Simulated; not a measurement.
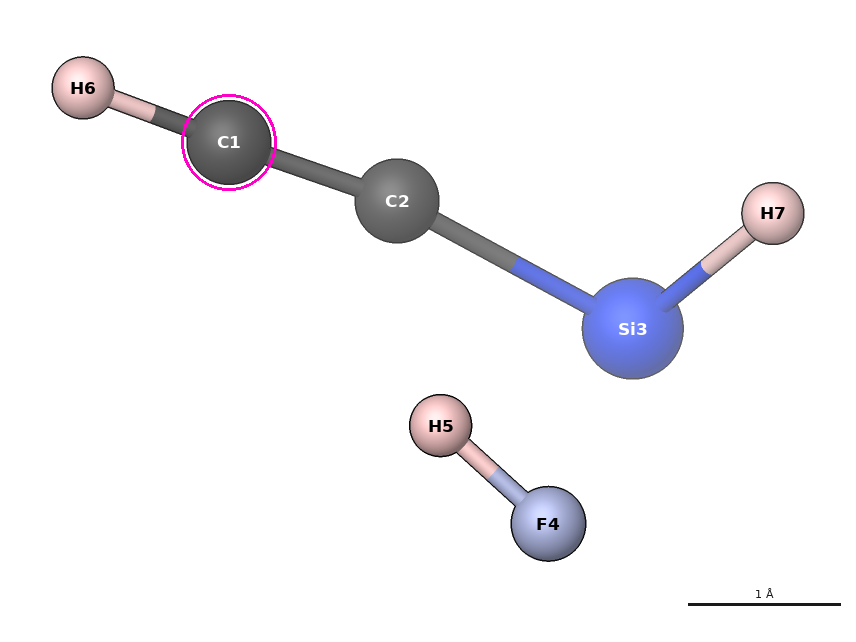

Orthographic view. Depth is shown by fading: the farther an atom, the more it takes the colour of the background. Computed geometry: PBE-D4/def2-SVP optimisation. No frequency run is at hand to confirm it as a minimum.

Question: Name the neighbours of the circled atom.

Answer: The circled atom is C1; it is bonded to C2, H6.

Question: Which two atoms are farthest apart in space?

Answer: H6 and H7, 4.65 Å.

Question: Which atom is farthest from the viewer?

Answer: Si3, 1.1 Å behind the mean position.

Question: What is the shortest path along bonds from the circled atom to H7?

Answer: C1–C2–Si3–H7, 3 bonds; through space the two are 3.62 Å apart.

The run behind this (7 atoms in its input) took 26 s of wall time on 2 threads of Arm Neoverse V1. The host was shared, and the program was a development build.
